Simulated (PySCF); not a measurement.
# C2H7FSi2: core binding energies at several levels of theory

How much do the core binding energies of C2H7FSi2 (`F[C@@H]1C[Si@H]1[SiH3]`) depend on the level of theory, and what does each level cost?

Computed with PySCF 2.14.0, with density-fitted response routines of our own, on a single molecule in the gas phase. Atoms are numbered from 0 throughout.

### Step 1. Starting geometry

12 atoms, charge 0, multiplicity 1; geometry from: GFN2-xTB. The atoms were then displaced at random by about 0.01 Å, so the start is not that level's minimum.

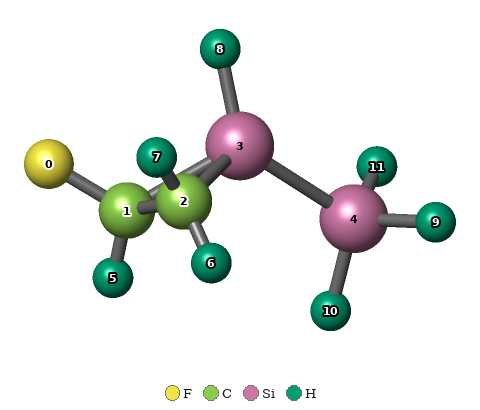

As it starts; fluorine yellow, carbon green, silicon pink, hydrogen teal, atoms numbered.

### Step 2. Relaxing the molecule at PBE0-D3(BJ)/def2-SVP

Job settings and geometry (Å):

```
{"job": {"xc": "PBE0", "basis": "def2-SVP", "d3": "d3bj", "grid": 1, "shake": 0.01, "kind": "geom"}, "charge": 0, "multiplicity": 1}
F     -2.176470     1.726070     0.005270
C     -1.476850     0.581190    -0.054470
C     -0.978210     0.082630     1.277790
Si     0.461690     0.641390     0.108770
Si     1.699150    -0.920250    -1.006910
H     -2.011720    -0.111970    -0.685260
H     -1.128770    -0.963230     1.491960
H     -1.214840     0.712360     2.122350
H      0.841390     2.005340     0.461840
H      2.524110    -1.691480    -0.056720
H      0.885430    -1.861780    -1.761340
H      2.614780    -0.228540    -1.912300
```

Started as:

```sh
$ OMP_NUM_THREADS=1 python probes_run.py task.json out
```

One launch serves the whole session: the jobs run in the order shown.

Output:

```text
step   0  E = -758.44015047  max force = 0.037805
step   1  E = -758.44560126  max force = 0.006412
step   2  E = -758.44613543  max force = 0.003017
step   3  E = -758.44630445  max force = 0.002635
step   4  E = -758.44644385  max force = 0.002788
step   5  E = -758.44653660  max force = 0.002248
step   6  E = -758.44662444  max force = 0.001114
step   7  E = -758.44670826  max force = 0.001553
step   8  E = -758.44681574  max force = 0.002667
step   9  E = -758.44692345  max force = 0.003323
step  10  E = -758.44704176  max force = 0.002400
step  11  E = -758.44709169  max force = 0.000920
step  12  E = -758.44710841  max force = 0.000343
step  13  E = -758.44711752  max force = 0.000513
step  14  E = -758.44712287  max force = 0.000535
step  15  E = -758.44712629  max force = 0.000323
optimisation converged
```

It took 71 s on 1 thread of Arm Neoverse V1, shared host; peak memory 0.5 GiB.

The steps of the relaxation:

| step | energy from step 0 (eV) | largest force component (eV/Å) |
| --- | --- | --- |
| 0 | 0.0000 | 1.9440 |
| 1 | -0.1483 | 0.3297 |
| 2 | -0.1629 | 0.1551 |
| 3 | -0.1675 | 0.1355 |
| 4 | -0.1713 | 0.1434 |
| 5 | -0.1738 | 0.1156 |
| 6 | -0.1762 | 0.0573 |
| 7 | -0.1784 | 0.0799 |
| 8 | -0.1814 | 0.1371 |
| 9 | -0.1843 | 0.1709 |
| 10 | -0.1875 | 0.1234 |
| 11 | -0.1889 | 0.0473 |
| 12 | -0.1893 | 0.0176 |
| 13 | -0.1896 | 0.0264 |
| 14 | -0.1897 | 0.0275 |
| 15 | -0.1898 | 0.0166 |

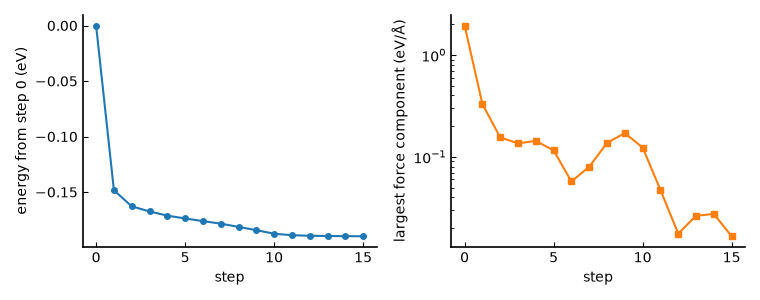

Energy and largest force along the relaxation.

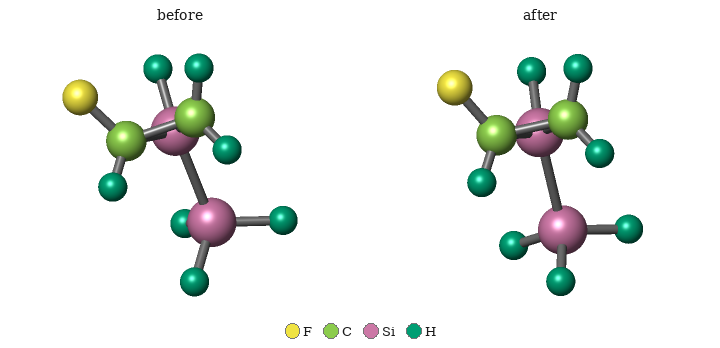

Before and after, at one scale.

Distances of close pairs at the start and the end, largest changes first:

| bond | before (Å) | after (Å) | change (Å) |
| --- | --- | --- | --- |
| C1–Si3 | 1.946 | 1.891 | -0.055 |
| C2–Si3 | 1.937 | 1.887 | -0.050 |
| Si4–H10 | 1.455 | 1.496 | +0.041 |
| Si3–Si4 | 2.284 | 2.321 | +0.037 |
| Si4–H11 | 1.462 | 1.494 | +0.033 |
| Si3–H8 | 1.459 | 1.486 | +0.027 |
| C1–H5 | 1.079 | 1.099 | +0.020 |
| Si4–H9 | 1.476 | 1.495 | +0.019 |

The end geometry stands in the next job.

| at the end point | value |
| --- | --- |
| point group (found at 0.08 Å tolerance) | C1 |
| rotational constants (GHz, main isotopes) | 7.466, 1.419, 1.372 |
| dipole moment (D) | 1.58 |

### Step 3. Core holes by ΔSCF: SCAN, X2C

Job settings and geometry (Å):

```
{"job": {"kind": "xps"}, "charge": 0, "multiplicity": 1}
F     -2.171531     1.758964     0.356340
C     -1.451257     0.621256     0.156929
C     -0.819932     0.000986     1.379128
Si     0.439810     0.648491     0.131931
Si     1.542580    -0.857941    -1.246322
H     -1.973967    -0.069194    -0.519220
H     -0.987816    -1.064734     1.568341
H     -0.899518     0.620385     2.280982
H      1.076249     1.930135     0.531978
H      2.743132    -1.439807    -0.572287
H      0.572811    -1.957013    -1.545356
H      1.971433    -0.217806    -2.526635
```

Level: delta-SCF UKS SCAN, pcX-2 on the ionised atom, pcseg-1 elsewhere, spin-free X2C.

Output:

```text
ground state, core basis on atom 0 (F), 144 functions
  cycle   1  E = -760.27916368  |g| = 5.91e-01
  cycle   2  E = -760.11175820  |g| = 1.07e+00
  cycle   3  E = -760.34363582  |g| = 9.66e-02
  cycle   4  E = -760.34563068  |g| = 4.78e-02
  cycle   5  E = -760.34622936  |g| = 1.17e-02
  cycle   6  E = -760.34626737  |g| = 3.02e-03
  cycle   7  E = -760.34627033  |g| = 1.46e-03
  cycle   8  E = -760.34626881  |g| = 6.24e-04
  cycle   9  E = -760.34626832  |g| = 8.84e-05
  E(ground) = -760.41154435 Eh
hole in F 1s of atom 0
  cycle   1  E = -734.00270994  |g| = 2.58e+00
  cycle   2  E = -733.42909808  |g| = 2.36e+00
  cycle   3  E = -734.64938111  |g| = 6.80e-01
  cycle   4  E = -734.80652748  |g| = 4.31e-01
  cycle   5  E = -734.90463239  |g| = 5.65e-02
  cycle   6  E = -734.90569695  |g| = 2.62e-02
  cycle   7  E = -734.90605115  |g| = 8.13e-03
  cycle   8  E = -734.90608844  |g| = 2.93e-03
  cycle   9  E = -734.90609485  |g| = 5.73e-04
  cycle  10  E = -734.90609371  |g| = 1.89e-04
  E(ion) = -734.97656625 Eh   <S^2> = 0.7575   hole on atom = 1.000   binding energy = 692.121 eV
ground state, core basis on atom 1 (C), 144 functions
  cycle   1  E = -760.30581429  |g| = 8.93e-02
  cycle   2  E = -760.30416076  |g| = 1.22e-01
  cycle   3  E = -760.30648856  |g| = 2.13e-02
  cycle   4  E = -760.30655684  |g| = 5.91e-03
  cycle   5  E = -760.30656774  |g| = 1.48e-03
  cycle   6  E = -760.30656840  |g| = 1.77e-04
  E(ground) = -760.36922440 Eh
hole in C 1s of atom 1
  cycle   1  E = -748.98457515  |g| = 1.51e+00
  cycle   2  E = -745.16059755  |g| = 2.72e+00
  cycle   3  E = -748.82113180  |g| = 1.20e+00
  cycle   4  E = -749.48791248  |g| = 4.62e-01
  cycle   5  E = -749.55336477  |g| = 2.03e-01
  cycle   6  E = -749.56823057  |g| = 3.58e-02
  cycle   7  E = -749.56895826  |g| = 1.69e-02
  cycle   8  E = -749.56911359  |g| = 5.67e-03
  cycle   9  E = -749.56913662  |g| = 1.81e-03
  cycle  10  E = -749.56913999  |g| = 5.89e-04
  cycle  11  E = -749.56914048  |g| = 2.19e-04
  E(ion) = -749.63177303 Eh   <S^2> = 0.7751   hole on atom = 1.000   binding energy = 292.181 eV
ground state, core basis on atom 2 (C), 144 functions
  cycle   1  E = -760.30228863  |g| = 5.75e-02
  cycle   2  E = -760.30224041  |g| = 2.13e-02
  cycle   3  E = -760.30219149  |g| = 2.53e-02
  cycle   4  E = -760.30234905  |g| = 2.45e-03
  cycle   5  E = -760.30235317  |g| = 8.85e-04
  cycle   6  E = -760.30235130  |g| = 9.53e-05
  E(ground) = -760.36594196 Eh
hole in C 1s of atom 2
  cycle   1  E = -749.05084645  |g| = 1.51e+00
  cycle   2  E = -748.16405940  |g| = 1.95e+00
  cycle   3  E = -749.57371506  |g| = 4.00e-01
  cycle   4  E = -749.61104735  |g| = 2.87e-01
  cycle   5  E = -749.63709356  |g| = 6.29e-02
  cycle   6  E = -749.63851562  |g| = 9.16e-03
  cycle   7  E = -749.63857018  |g| = 4.11e-03
  cycle   8  E = -749.63858772  |g| = 1.17e-03
  cycle   9  E = -749.63858913  |g| = 8.80e-04
  cycle  10  E = -749.63858976  |g| = 3.85e-04
  E(ion) = -749.70088954 Eh   <S^2> = 0.7701   hole on atom = 1.000   binding energy = 290.211 eV
ground state, core basis on atom 3 (Si), 155 functions
  cycle   1  E = -760.39527750  |g| = 2.86e-01
  cycle   2  E = -760.39530944  |g| = 3.19e-02
  cycle   3  E = -760.39522300  |g| = 2.95e-02
  cycle   4  E = -760.39539688  |g| = 9.73e-03
  cycle   5  E = -760.39542229  |g| = 1.92e-03
  cycle   6  E = -760.39542247  |g| = 2.74e-04
  E(ground) = -760.41696655 Eh
hole in Si 1s of atom 3
  cycle   1  E = -691.47048848  |g| = 4.35e+00
  cycle   2  E = -691.32004488  |g| = 2.26e+00
  cycle   3  E = -691.83801863  |g| = 1.04e+00
  cycle   4  E = -692.43923421  |g| = 4.48e-01
  cycle   5  E = -692.53124949  |g| = 1.69e-01
  cycle   6  E = -692.54584558  |g| = 3.44e-02
  cycle   7  E = -692.54643186  |g| = 1.20e-02
  cycle   8  E = -692.54646086  |g| = 8.11e-03
  cycle   9  E = -692.54649369  |g| = 1.21e-03
  cycle  10  E = -692.54649546  |g| = 6.16e-04
  cycle  11  E = -692.54649664  |g| = 3.04e-04
  E(ion) = -692.57638686 Eh   <S^2> = 0.7532   hole on atom = 1.000   binding energy = 1846.036 eV
hole in Si 2p of atom 3
  cycle   1  E = -756.12797231  |g| = 1.24e+00
  cycle   2  E = -755.78654866  |g| = 1.27e+00
  cycle   3  E = -756.35731406  |g| = 4.27e-01
  cycle   4  E = -756.45342758  |g| = 1.59e-01
  cycle   5  E = -756.46351112  |g| = 5.78e-02
  cycle   6  E = -756.46553492  |g| = 1.36e-02
  cycle   7  E = -756.46559562  |g| = 8.24e-03
  cycle   8  E = -756.46562675  |g| = 7.85e-04
  cycle   9  E = -756.46562664  |g| = 4.67e-04
  E(ion) = -756.49891373 Eh   <S^2> = 0.7522   hole on atom = 1.002   binding energy = 106.616 eV
  2p3/2 = 106.378 eV   2p1/2 = 107.002 eV
ground state, core basis on atom 4 (Si), 155 functions
  cycle   1  E = -760.39149838  |g| = 2.87e-01
  cycle   2  E = -760.39138150  |g| = 4.26e-02
  cycle   3  E = -760.39069121  |g| = 5.75e-02
  cycle   4  E = -760.39172058  |g| = 1.33e-02
  cycle   5  E = -760.39176761  |g| = 2.01e-03
  cycle   6  E = -760.39176910  |g| = 4.74e-04
  E(ground) = -760.41303683 Eh
hole in Si 1s of atom 4
  cycle   1  E = -691.45778647  |g| = 4.35e+00
  cycle   2  E = -690.13215738  |g| = 2.60e+00
  cycle   3  E = -687.42991253  |g| = 2.24e+00
  cycle   4  E = -692.32565088  |g| = 5.72e-01
  cycle   5  E = -692.45043670  |g| = 3.57e-01
  cycle   6  E = -692.52207109  |g| = 9.80e-02
  cycle   7  E = -692.52511627  |g| = 4.85e-02
  cycle   8  E = -692.52606552  |g| = 1.18e-02
  cycle   9  E = -692.52612891  |g| = 3.31e-03
  cycle  10  E = -692.52613310  |g| = 1.30e-03
  cycle  11  E = -692.52613555  |g| = 4.26e-04
  E(ion) = -692.55545085 Eh   <S^2> = 0.7526   hole on atom = 1.000   binding energy = 1846.499 eV
hole in Si 2p of atom 4
  cycle   1  E = -756.11540669  |g| = 1.23e+00
  cycle   2  E = -755.12304909  |g| = 1.57e+00
  cycle   3  E = -756.18954963  |g| = 6.30e-01
  cycle   4  E = -756.42854766  |g| = 1.87e-01
  cycle   5  E = -756.44296885  |g| = 8.50e-02
  cycle   6  E = -756.44743179  |g| = 3.24e-02
  cycle   7  E = -756.44806088  |g| = 1.09e-02
  cycle   8  E = -756.44809878  |g| = 3.33e-03
  cycle   9  E = -756.44810493  |g| = 7.66e-04
  cycle  10  E = -756.44810447  |g| = 2.93e-04
  E(ion) = -756.48144366 Eh   <S^2> = 0.7528   hole on atom = 1.002   binding energy = 106.984 eV
  2p3/2 = 106.771 eV   2p1/2 = 107.394 eV
```

Wall time 41 s (1 thread of Arm Neoverse V1, shared host); peak memory 0.54 GiB.

Binding energies by hole, beside the orbital energy of the ground state; the difference holds orbital relaxation and, for a density functional, its self-interaction error:

| hole | stands for | environment | ΔSCF (eV; 2p as the shell's mean) | −ε (eV) | ⟨S²⟩ |
| --- | --- | --- | --- | --- | --- |
| F1s on F0 | F0 | fluorine on an sp3 carbon | 692.12 | 666.4 | 0.758 |
| C1s on C1 | C1 | three-membered-ring carbon bearing a halogen | 292.18 | 275.7 | 0.775 |
| C1s on C2 | C2 | three-membered-ring carbon | 290.21 | 273.8 | 0.770 |
| Si1s on Si3 | Si3 | silicon bonded to 2 C, Si, H, in a 3-membered ring | 1846.04 | 1793.3 | 0.753 |
| Si2p on Si3 | Si3 | silicon bonded to 2 C, Si, H, in a 3-membered ring | 106.59 | 96.2 | 0.752 |
| Si1s on Si4 | Si4 | silicon bonded to Si, 3 H | 1846.50 | 1793.6 | 0.753 |
| Si2p on Si4 | Si4 | silicon bonded to Si, 3 H | 106.98 | 96.4 | 0.753 |

With the spin-orbit splitting: Si3 2p3/2 106.38, 2p1/2 107.00 eV; Si4 2p3/2 106.77, 2p1/2 107.39 eV. The table gives each 2p level as the mean over the whole 2p shell (two parts 2p3/2, one part 2p1/2), which differs a little from the single hole in the log.

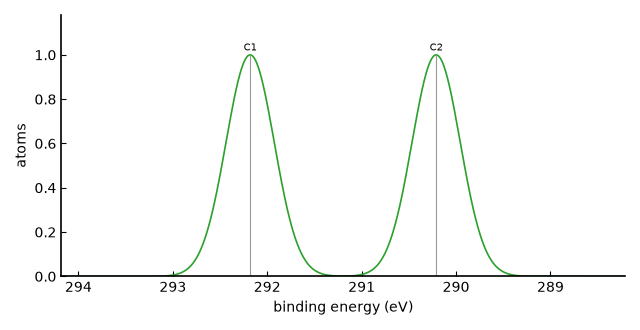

The C1s photoelectron lines, weighted by the number of atoms. Lines are broadened to a width of 0.60 eV (Gaussian).

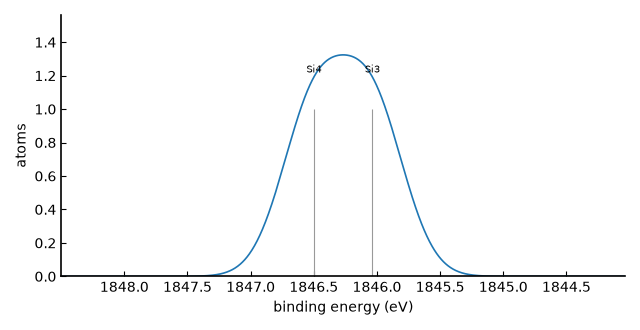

The Si1s photoelectron lines, weighted by the number of atoms. Lines are broadened to a width of 0.60 eV (Gaussian).

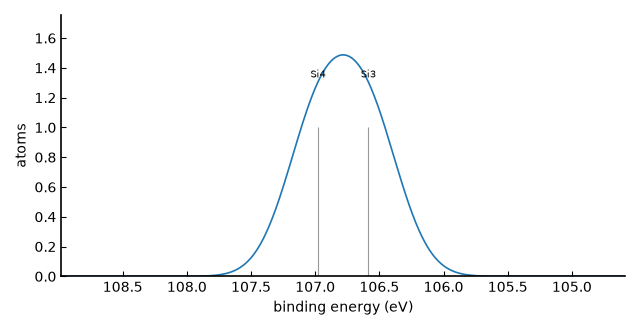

The Si2p photoelectron lines, weighted by the number of atoms. Lines are broadened to a width of 0.60 eV (Gaussian).

### Step 4. Core holes by ΔSCF: B3LYP, X2C

The job, as its differences from that of step 3:

```diff
@@ -1,2 +1,2 @@
-{"job": {"kind": "xps"}, "charge": 0, "multiplicity": 1}
+{"job": {"kind": "xps", "xc": "B3LYP"}, "charge": 0, "multiplicity": 1}
 F     -2.171531     1.758964     0.356340
```

Level: delta-SCF UKS B3LYP, pcX-2 on the ionised atom, pcseg-1 elsewhere, spin-free X2C.

Output:

```text
ground state, core basis on atom 0 (F), 144 functions
  cycle   1  E = -760.41127530  |g| = 5.34e-01
  cycle   2  E = -760.33548429  |g| = 8.46e-01
  cycle   3  E = -760.46455046  |g| = 5.45e-02
  cycle   4  E = -760.46492051  |g| = 2.91e-02
  cycle   5  E = -760.46510702  |g| = 6.72e-03
  cycle   6  E = -760.46511786  |g| = 1.18e-03
  cycle   7  E = -760.46511862  |g| = 4.99e-04
  E(ground) = -760.46486611 Eh
hole in F 1s of atom 0
  cycle   1  E = -734.13213514  |g| = 2.60e+00
  cycle   2  E = -733.88033347  |g| = 2.26e+00
  cycle   3  E = -734.93844501  |g| = 4.79e-01
  cycle   4  E = -734.99156195  |g| = 3.16e-01
  cycle   5  E = -735.04234318  |g| = 3.04e-02
  cycle   6  E = -735.04268599  |g| = 1.05e-02
  cycle   7  E = -735.04275548  |g| = 1.90e-03
  cycle   8  E = -735.04275771  |g| = 9.91e-04
  cycle   9  E = -735.04275775  |g| = 2.10e-04
  E(ion) = -735.04239566 Eh   <S^2> = 0.7551   hole on atom = 1.000   binding energy = 691.781 eV
ground state, core basis on atom 1 (C), 144 functions
  cycle   1  E = -760.41833730  |g| = 6.93e-02
  cycle   2  E = -760.41740159  |g| = 9.22e-02
  cycle   3  E = -760.41885925  |g| = 1.17e-02
  cycle   4  E = -760.41888118  |g| = 4.30e-03
  cycle   5  E = -760.41888762  |g| = 3.74e-04
  E(ground) = -760.41822323 Eh
hole in C 1s of atom 1
  cycle   1  E = -749.10252841  |g| = 1.52e+00
  cycle   2  E = -745.59293829  |g| = 2.69e+00
  cycle   3  E = -749.33061658  |g| = 8.27e-01
  cycle   4  E = -749.62458628  |g| = 4.03e-01
  cycle   5  E = -749.67575137  |g| = 1.22e-01
  cycle   6  E = -749.68107331  |g| = 2.36e-02
  cycle   7  E = -749.68134924  |g| = 8.96e-03
  cycle   8  E = -749.68139437  |g| = 2.64e-03
  cycle   9  E = -749.68139907  |g| = 6.66e-04
  cycle  10  E = -749.68140003  |g| = 2.33e-04
  E(ion) = -749.68084249 Eh   <S^2> = 0.7628   hole on atom = 1.000   binding energy = 292.179 eV
ground state, core basis on atom 2 (C), 144 functions
  cycle   1  E = -760.41545465  |g| = 4.40e-02
  cycle   2  E = -760.41540514  |g| = 2.37e-02
  cycle   3  E = -760.41546362  |g| = 1.71e-02
  cycle   4  E = -760.41552591  |g| = 1.10e-03
  cycle   5  E = -760.41552738  |g| = 3.96e-04
  E(ground) = -760.41532340 Eh
hole in C 1s of atom 2
  cycle   1  E = -749.16968323  |g| = 1.52e+00
  cycle   2  E = -748.47600913  |g| = 1.87e+00
  cycle   3  E = -749.71175198  |g| = 3.07e-01
  cycle   4  E = -749.73878260  |g| = 1.84e-01
  cycle   5  E = -749.74930344  |g| = 3.63e-02
  cycle   6  E = -749.74980387  |g| = 5.11e-03
  cycle   7  E = -749.74982097  |g| = 2.33e-03
  cycle   8  E = -749.74982376  |g| = 1.08e-03
  cycle   9  E = -749.74982590  |g| = 3.51e-04
  E(ion) = -749.74963651 Eh   <S^2> = 0.7614   hole on atom = 1.000   binding energy = 290.228 eV
ground state, core basis on atom 3 (Si), 155 functions
  cycle   1  E = -760.48026183  |g| = 1.62e-01
  cycle   2  E = -760.48031324  |g| = 3.28e-02
  cycle   3  E = -760.48029823  |g| = 2.46e-02
  cycle   4  E = -760.48040922  |g| = 8.03e-03
  cycle   5  E = -760.48042936  |g| = 9.97e-04
  cycle   6  E = -760.48042936  |g| = 1.74e-04
  E(ground) = -760.48017865 Eh
hole in Si 1s of atom 3
  cycle   1  E = -691.59419410  |g| = 4.39e+00
  cycle   2  E = -691.70891350  |g| = 2.14e+00
  cycle   3  E = -692.27312318  |g| = 8.34e-01
  cycle   4  E = -692.61532413  |g| = 3.70e-01
  cycle   5  E = -692.68454882  |g| = 1.08e-01
  cycle   6  E = -692.69059978  |g| = 1.80e-02
  cycle   7  E = -692.69073611  |g| = 1.00e-02
  cycle   8  E = -692.69077445  |g| = 1.41e-03
  cycle   9  E = -692.69077544  |g| = 2.71e-04
  E(ion) = -692.69056715 Eh   <S^2> = 0.7522   hole on atom = 1.000   binding energy = 1844.649 eV
hole in Si 2p of atom 3
  cycle   1  E = -756.22076074  |g| = 1.23e+00
  cycle   2  E = -756.07379561  |g| = 1.14e+00
  cycle   3  E = -756.51249857  |g| = 2.97e-01
  cycle   4  E = -756.55779423  |g| = 1.16e-01
  cycle   5  E = -756.56354749  |g| = 3.49e-02
  cycle   6  E = -756.56426442  |g| = 6.74e-03
  cycle   7  E = -756.56428328  |g| = 1.57e-03
  cycle   8  E = -756.56428531  |g| = 3.91e-04
  E(ion) = -756.56407667 Eh   <S^2> = 0.7522   hole on atom = 1.002   binding energy = 106.563 eV
  2p3/2 = 106.342 eV   2p1/2 = 106.961 eV
ground state, core basis on atom 4 (Si), 155 functions
  cycle   1  E = -760.47737249  |g| = 1.63e-01
  cycle   2  E = -760.47738532  |g| = 3.63e-02
  cycle   3  E = -760.47730734  |g| = 3.22e-02
  cycle   4  E = -760.47756417  |g| = 9.87e-03
  cycle   5  E = -760.47758783  |g| = 9.73e-04
  cycle   6  E = -760.47758909  |g| = 2.68e-04
  E(ground) = -760.47720878 Eh
hole in Si 1s of atom 4
  cycle   1  E = -691.58122551  |g| = 4.39e+00
  cycle   2  E = -691.49721041  |g| = 2.17e+00
  cycle   3  E = -692.12027748  |g| = 9.04e-01
  cycle   4  E = -692.56785352  |g| = 4.05e-01
  cycle   5  E = -692.65562829  |g| = 1.56e-01
  cycle   6  E = -692.66933482  |g| = 2.87e-02
  cycle   7  E = -692.66958967  |g| = 1.87e-02
  cycle   8  E = -692.66971043  |g| = 2.07e-03
  cycle   9  E = -692.66971160  |g| = 4.96e-04
  E(ion) = -692.66937118 Eh   <S^2> = 0.7519   hole on atom = 1.000   binding energy = 1845.145 eV
hole in Si 2p of atom 4
  cycle   1  E = -756.20883043  |g| = 1.22e+00
  cycle   2  E = -755.98134066  |g| = 1.14e+00
  cycle   3  E = -756.45432769  |g| = 3.75e-01
  cycle   4  E = -756.53733862  |g| = 1.29e-01
  cycle   5  E = -756.54560009  |g| = 4.48e-02
  cycle   6  E = -756.54670480  |g| = 1.48e-02
  cycle   7  E = -756.54679841  |g| = 3.05e-03
  cycle   8  E = -756.54680257  |g| = 8.16e-04
  cycle   9  E = -756.54680286  |g| = 2.47e-04
  E(ion) = -756.54649505 Eh   <S^2> = 0.7528   hole on atom = 1.002   binding energy = 106.960 eV
  2p3/2 = 106.744 eV   2p1/2 = 107.362 eV
```

Run time: 47 s. Hardware: 1 thread of Arm Neoverse V1, shared host; peak memory 0.65 GiB.

Binding energies by hole, beside the orbital energy of the ground state; the difference holds orbital relaxation and, for a density functional, its self-interaction error:

| hole | stands for | environment | ΔSCF (eV; 2p as the shell's mean) | −ε (eV) | ⟨S²⟩ |
| --- | --- | --- | --- | --- | --- |
| F1s on F0 | F0 | fluorine on an sp3 carbon | 691.78 | 671.9 | 0.755 |
| C1s on C1 | C1 | three-membered-ring carbon bearing a halogen | 292.18 | 279.0 | 0.763 |
| C1s on C2 | C2 | three-membered-ring carbon | 290.23 | 277.1 | 0.761 |
| Si1s on Si3 | Si3 | silicon bonded to 2 C, Si, H, in a 3-membered ring | 1844.65 | 1802.9 | 0.752 |
| Si2p on Si3 | Si3 | silicon bonded to 2 C, Si, H, in a 3-membered ring | 106.55 | 98.8 | 0.752 |
| Si1s on Si4 | Si4 | silicon bonded to Si, 3 H | 1845.15 | 1803.1 | 0.752 |
| Si2p on Si4 | Si4 | silicon bonded to Si, 3 H | 106.95 | 99.0 | 0.753 |

With the spin-orbit splitting: Si3 2p3/2 106.34, 2p1/2 106.96 eV; Si4 2p3/2 106.74, 2p1/2 107.36 eV. The table gives each 2p level as the mean over the whole 2p shell (two parts 2p3/2, one part 2p1/2), which differs a little from the single hole in the log.

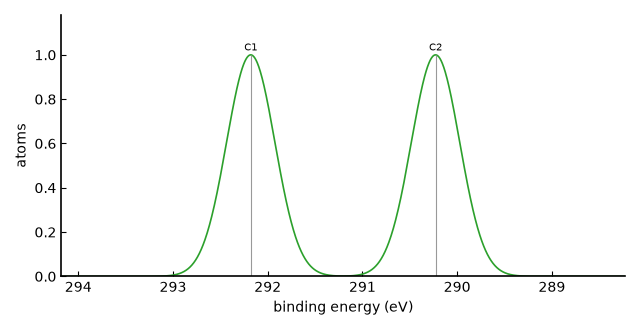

The C1s photoelectron lines, weighted by the number of atoms. Lines are broadened to a width of 0.60 eV (Gaussian).

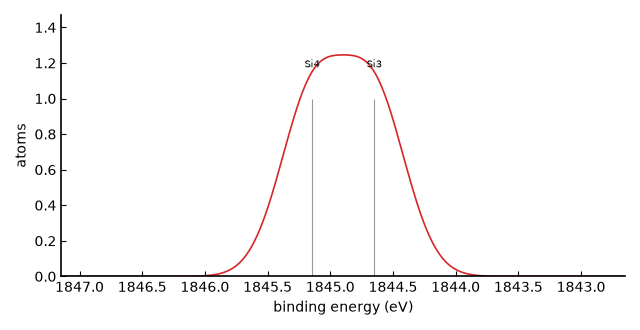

The Si1s photoelectron lines, weighted by the number of atoms. Lines are broadened to a width of 0.60 eV (Gaussian).

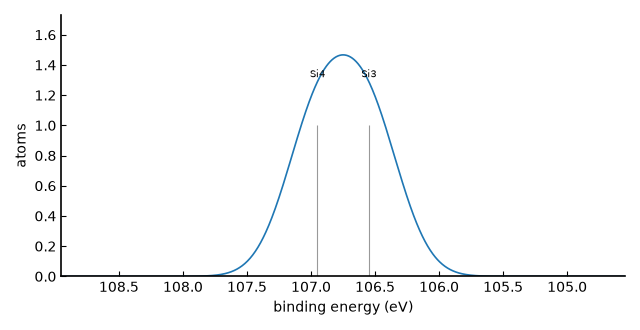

The Si2p photoelectron lines, weighted by the number of atoms. Lines are broadened to a width of 0.60 eV (Gaussian).

(Continued in part 2 of 4.)
